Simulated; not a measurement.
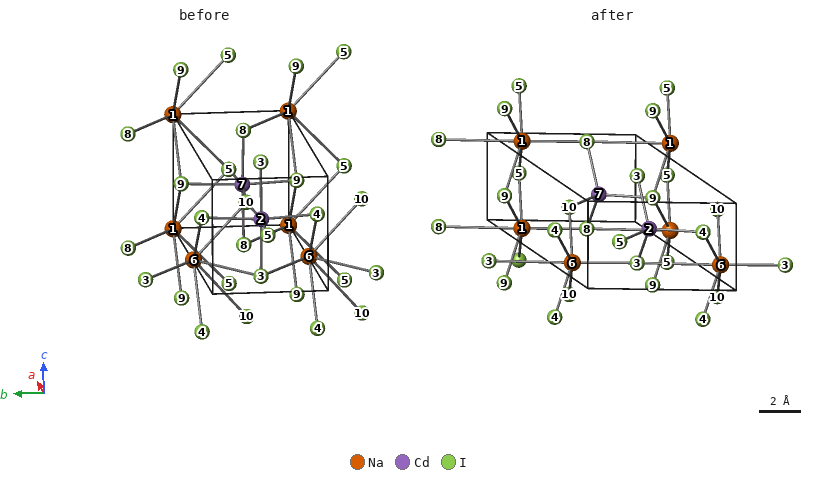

The structure of solid NaCdI3 (built on the cubic perovskite type) before (left) and after (right) a relaxation, at one scale.

Style: ball-and-stick. Shown: the cell of the calculation, from a free direction.

Case: shaken.

The calculation used an electronic-structure code, DFT, PBEsol, plane waves, PAW. Set-up: plane-wave cutoff 420 eV; k-point mesh 2 × 4 × 4; occupations fermi dirac; smearing width 0.05 eV; no spin polarisation; cell and atoms relaxed; force threshold 0.01 eV/Å; at most 120 steps.

Question: Describe what moved and what it gained.

Answer: The run was cut off at its time limit before the relaxation converged, so the last structure is only a point on the way. The largest move relative to the cell is that of Na1, 2.30 Å along [−1 −1 0]. Largest moves by element: Na 2.30 Å, I 2.04 Å, Cd 0.65 Å. Cell: a 11.519 → 13.212 Å (+14.7 %), b 5.794 → 7.353 Å (+26.9 %), c 5.877 → 4.491 Å (−23.6 %), α 89.1° → 89.9°, β 89.0° → 89.9°, γ 89.2° → 65.6°. Volume +1.3 %. Some distances before and after: Cd2–I10 2.766 → 5.484 Å, I5–Cd7 2.986 → 5.495 Å, Cd2–I4 2.983 → 4.687 Å, Cd7–I9 3.070 → 4.686 Å. New near contacts form: Na1–I8 (4.22 → 3.21 Å). Near contacts open: Cd2–I10 (2.77 → 5.48 Å), Cd2–I4 (2.98 → 4.69 Å), Cd7–I9 (3.07 → 4.69 Å), I5–Cd7 (2.99 → 5.49 Å). Bond angles that change, for instance: I8–Cd7–I8 177.6° → 103.2°, Cd7–I8–Cd7 177.6° → 103.2°, I3–Cd2–I3 173.2° → 103.6°. The space group stays P1 (No. 1). Over 41 accepted moves (47 points after the start) the energy falls by 184 meV per atom. Largest force component: 0.89 eV/Å at the start, 0.084 eV/Å at the end. The pressure goes from 0.72 to −0.02 GPa. The line search rejected the trial steps at points 23, 35, 39, 42, 46 of the run, counted from 0. The SCF was repeated once at an unchanged geometry on a basis and grid sized afresh for the cell, which shifted the energy by 14.7 meV per atom at most.

Time and hardware: the PBEsol relaxation behind this (10 atoms in its input) was stopped at its time limit after 25 min of wall time on 2 threads of Intel Xeon Platinum 8259CL (Skylake/Cascade Lake), with a peak memory of 1.3 GiB. The command was `dft run input.yaml --threads 2 --pin off --max-ram 2211MiB --backend cpu --events-out ev --progress --plain --runs-dir out`. The host was shared with other jobs. The program was a development build.
